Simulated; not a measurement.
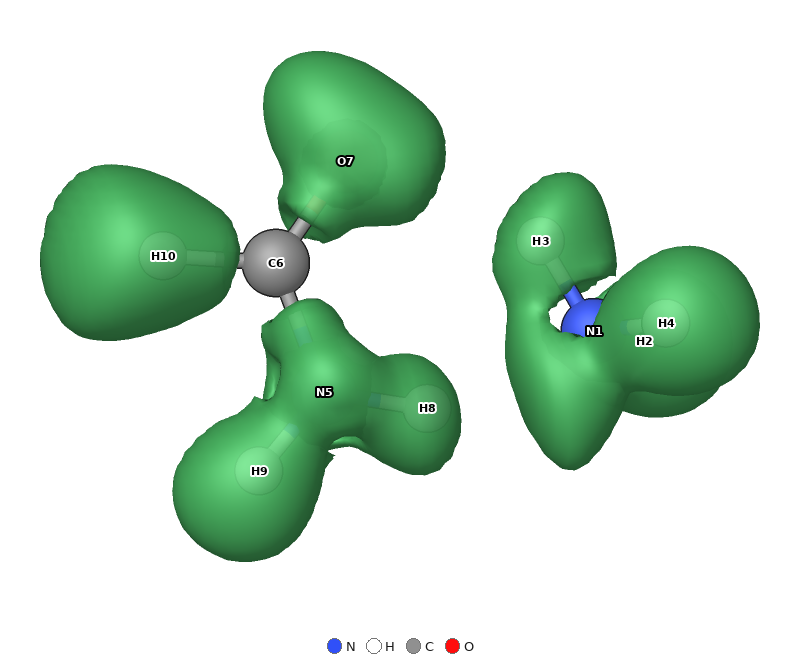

NH$_{3}$···CH$_{3}$NO. Isosurface of the electron localisation function at 0.75 (green), seen across its widest extent. Only the valence region is drawn (cores and ρ < 0.01 e/Å³ removed).

Geometry: rigid move from PBE0-D4/def2-TZVP.

Level of theory: RKS PBE0-D4/def2-TZVPPD.

Input

```
crystal:
  periodic: [false, false, false]
  atoms:
    - {symbol: N, position_ang: [0.176401, -0.336899, -1.744039]}
    - {symbol: H, position_ang: [-0.567305, -0.588412, -2.383188]}
    - {symbol: H, position_ang: [-0.037575, 0.584207, -1.364833]}
    - {symbol: H, position_ang: [1.027333, -0.257772, -2.286735]}
    - {symbol: N, position_ang: [0.062061, -0.580669, 0.961855]}
    - {symbol: C, position_ang: [-0.221010, 0.703051, 1.228443]}
    - {symbol: O, position_ang: [-0.351772, 1.577821, 0.394817]}
    - {symbol: H, position_ang: [0.180146, -0.862345, -0.014721]}
    - {symbol: H, position_ang: [0.154017, -1.243315, 1.709376]}
    - {symbol: H, position_ang: [-0.330732, 0.912769, 2.309581]}
basis:
  gaussian: {orbitals: "def2-TZVPPD.json"}
hamiltonian: {xc: pbe0, dispersion: d4}
output: {orbitals: {seedname: orbitals}}
```

Run with:

```sh
dft run in.yaml --threads 4 --pin off --events-out ev --progress --plain --max-ram 9574MiB
```

Question: Where are the electrons localised?

Answer: The ELF exceeds this value in one region around a hydrogen nucleus, one region on O in which the atom's valence shell and bonds are merged and two joined regions spread over several atoms (H, N), in which their bonds and any lone pairs are merged. Along the contacts the grid gives the following. N1···H8 (1.81 Å): the ELF dips to about 0.20 between them (by its geometry a hydrogen bond between the two molecules, with no shared pair). C–O (1.22 Å): the ELF peaks at about 0.85 between the atoms (a short, multiple covalent bond).

Time and hardware: the PBE0-D4/def2-TZVPPD run behind this (10 atoms in its input) took 1.2 s of wall time on 4 threads of Intel Xeon 6975P-C. The host was shared with other jobs. The program was a development build.
